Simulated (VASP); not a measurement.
# States at the surface and inside: Nb(110)

A slab of 7 layers with Nb(110) faces, not relaxed. An LDA calculation by VASP (a plane-wave cutoff of 300 eV and 18 × 18 × 1 k-points). The curves give the density of states an atom of a layer. Energies come in steps of 0.2 eV.

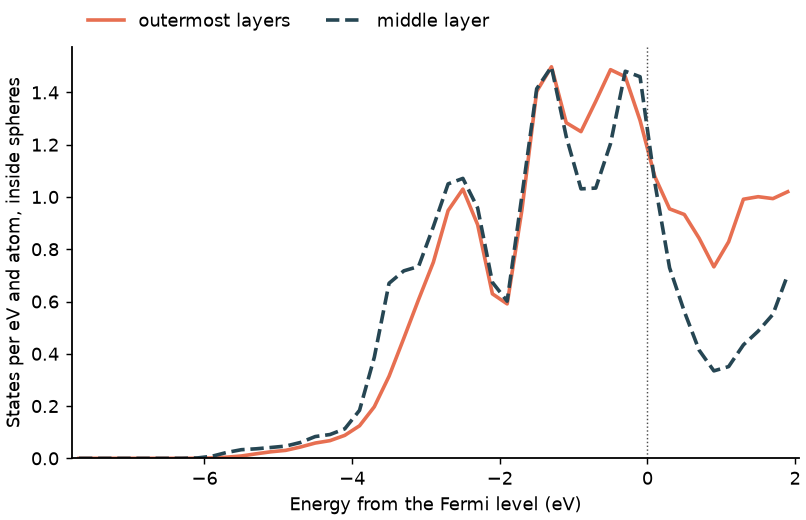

On average between 0 and 1 eV the outermost layers have 0.91 states per eV and atom, the middle layer 0.62. Between −4 and −2 eV the outermost layers have 0.60 states per eV and atom on average, the middle layer 0.73.

The run (VASP, SCF, bands and DOS, LDA, Nb, 7 atoms, k-mesh 18×18×1, cutoff 300 eV) took 7.4 min on 2 MPI ranks of AMD EPYC 7R43 (Zen 3), shared host.
